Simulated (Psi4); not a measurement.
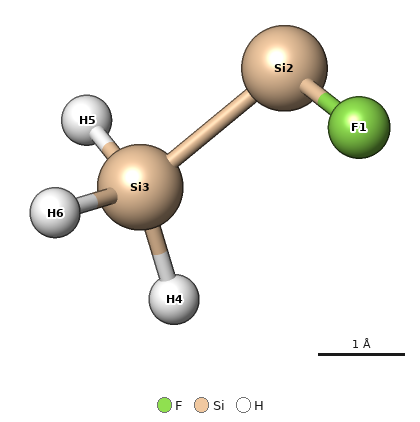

Fig. 1: The structure as given in the input (ball-and-stick view, seen at a tilt; atoms are numbered from 1 in the order of the input).

## Property calculation of Si2H3F

The run: property calculation of Si2H3F, multiplicity 3, SMILES F[Si][SiH3]. Method and program: B97M-V/6-311++G(2d,2p), UKS (Psi4 1.11).

The run did not end well. The geometry comes from this level: GFN2-xTB.

## Input file (fh3si2.json)
```
{
 "schema_name": "qcschema_input",
 "schema_version": 1,
 "molecule": {
  "schema_name": "qcschema_molecule",
  "schema_version": 2,
  "symbols": ["F", "Si", "Si", "H", "H", "H"],
  "geometry": [0.5775003, -4.2800596, 2.37274012, 2.23507357, -2.1928004, 0.70373401, -0.33419807, 1.02065998, -0.51547949, -2.45076691, 0.34007511, -2.18471237, 1.45756466, 2.60171824, -1.90688484, -1.48517356, 2.51042557, 1.53060257],
  "molecular_charge": 0,
  "molecular_multiplicity": 3
 },
 "driver": "energy",
 "model": {
  "method": "b97m-v",
  "basis": "6-311++G(2d,2p)"
 },
 "keywords": {
  "reference": "uks",
  "scf_type": "direct",
  "ints_tolerance": 0.001,
  "maxiter": 50,
  "scf_properties": ["LOWDIN_CHARGES", "ESP_AT_NUCLEI"]
 }
}
```

Hardware: 1 thread of Intel Xeon @ 2.50GHz (Skylake/Cascade Lake), 192 GiB of memory available, shared host.

Command:
```bash
psi4 --qcschema fh3si2.json -n 1 --memory 1600MB
```

## File result.json
```
{
 "driver": "energy",
 "model": {
  "method": "b97m-v",
  "basis": "6-311++G(2d,2p)"
 }
}
```

## What the run reported

```json
{"quantity": "outcome", "value": "stopped at the time limit"}
{"quantity": "wall time", "value": "2.7 min"}
{"quantity": "peak memory", "value": "1.2 GiB"}
```

Some settings of this run were drawn to be unusual or wrong (ints_tolerance set to 0.001; scf_type set to direct (from df); maxiter set to 50). The run was cut off by its time limit, so the output is incomplete.
